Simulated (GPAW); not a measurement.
# What passes: one Co atom in an Ag chain

The transmission of one Co atom in an Ag chain, at zero bias (RPBE in GPAW, DZP basis). The grey steps count the channels that the perfect lead has open at each energy, the most that could pass. The atoms stand where they were built, without relaxation.

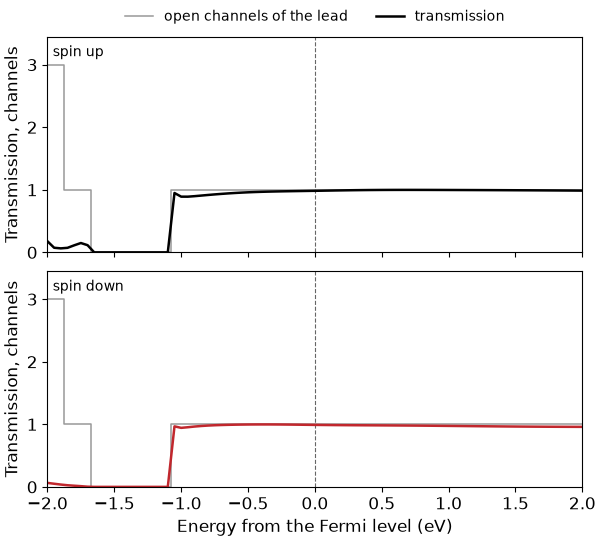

At the Fermi level 0.984 of one spin-up and 0.991 of one spin-down channel get through, together 0.988 G₀ (G₀ = 2e²/h, both spins of one channel). From −0.6 to 2.0 eV for spin up over 95 % of what the lead offers passes. From −0.9 to 2.0 eV for spin down over 95 % of what the lead offers passes. The leads are straight, evenly spaced chains, which a free chain of such atoms needn't be.

Unless a measurement is named, the values are calculated.

Cost of the run (GPAW, transmission, RPBE, LCAO, spin-polarised, CoAg12, 13 atoms, k-mesh 1×1×3, basis dzp, transverse mesh 1×1): 11 min of wall time on 1 thread of Arm Neoverse N1, shared host.
